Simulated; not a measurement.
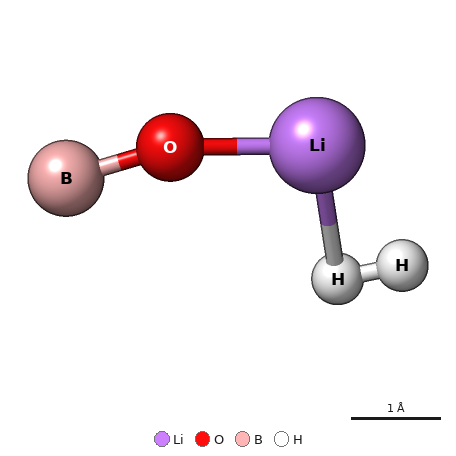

A ball-and-stick model of a molecule.

Computed geometry: PBE0-D4/def2-TZVP optimisation. No frequency run is at hand to confirm it as a minimum.

Question: Give the formula.

Answer: BH2LiO, 5 atoms: 1 boron, 2 hydrogen, 1 lithium and 1 oxygen.

Question: Give the symmetry (Schoenflies symbol).

Answer: Cs.

Question: How many atoms are distinct by symmetry?

Answer: 5: 1 Li, 1 O, 1 B, 1 H, 1 H.

Question: How many bonds of each kind are drawn?

Answer: 1 Li–O, 1 B–O, 1 Li–H, 1 H–H. Sticks follow a distance rule.

The parts below concern this one geometry. Atoms keep their numbers from picture to picture.

## Shape

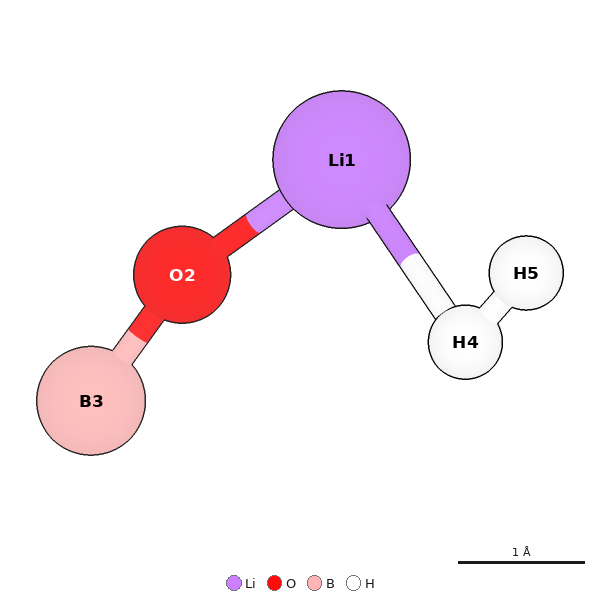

The atoms are numbered. No frequency run is at hand to confirm it as a minimum.

What are the angles O2–Li1–H4, Li1–O2–B3, Li1–H4–H5?

```csv
angle,degrees
O2–Li1–H4,98.8
Li1–O2–B3,159.2
Li1–H4–H5,84.4
```

## Dipole moment

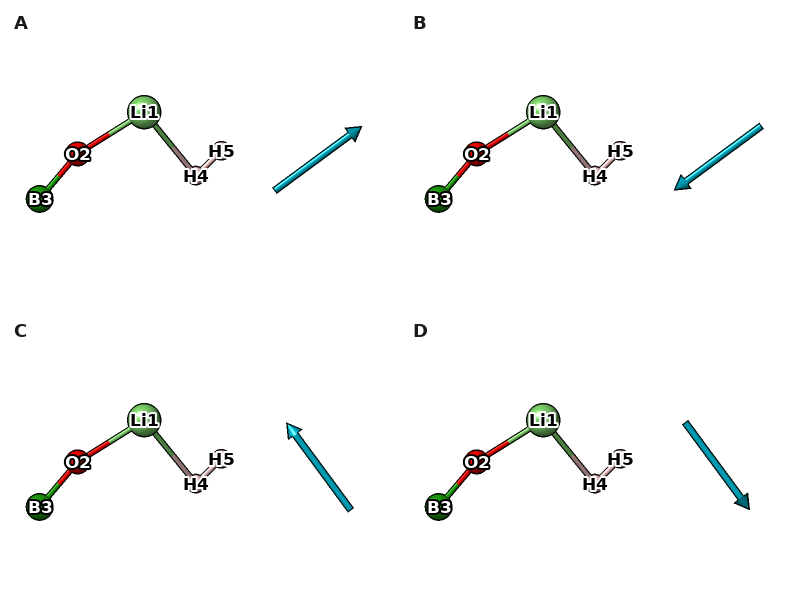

The same molecule four times, each with an arrow. No frequency run is at hand to confirm it as a minimum. Method: RKS PBE0-D4/def2-TZVP.

Question: Which arrow points along the dipole moment, from the negative to the positive end?

Answer: A. The dipole moment is 9.39 D; it points from the side of B3 to the side of H5 (the outermost atoms at the two ends).

## Electronic properties

No frequency run is at hand to confirm it as a minimum. Properties computed with RKS PBE0-D4/def2-TZVPP.

Question: Give the LUMO energy (Kohn–Sham orbital) at this level.

Answer: −1.35 eV.

Question: Estimate the HOMO energy (Kohn–Sham orbital).

Answer: −5.03 eV.

## Charges

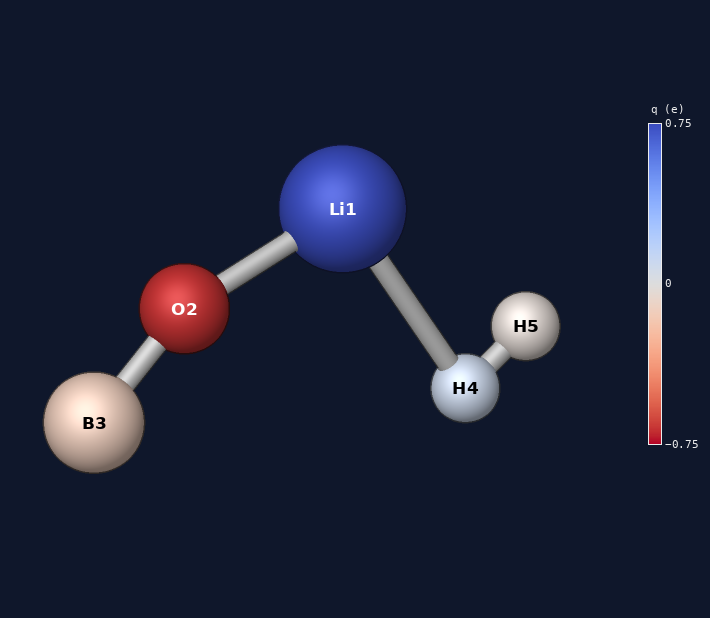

Atoms are coloured by their Mulliken charges. No frequency run is at hand to confirm it as a minimum. Properties computed with RKS PBE0-D4/def2-TZVP.

Question: Which atom carries the highest charge (most positive or least negative)?

Answer: Li1 (0.74 e).

Question: And the lowest?

Answer: O2 (−0.68 e).

List the Mulliken charges.

```json
{"atom": "Li1", "value (e)": "0.74"}
{"atom": "O2", "value (e)": "−0.68"}
{"atom": "B3", "value (e)": "−0.12"}
{"atom": "H4", "value (e)": "0.09"}
{"atom": "H5", "value (e)": "−0.03"}
```

Mulliken values depend strongly on the basis set and can even reverse the polarity of a bond.

Wall time of the runs with 5 atoms in the input: PBE0-D4/def2-TZVPP, 1.1 s; PBE0-D4/def2-TZVP, 37 s. They ran on 2 threads of Intel Xeon Platinum 8259CL. Launch command: `dft run in.yaml --threads 2 --pin off --events-out ev --progress --plain --max-ram 4352MiB`. This isn't a like-for-like benchmark. The hosts were shared, so the times are rough. The program was a development build.
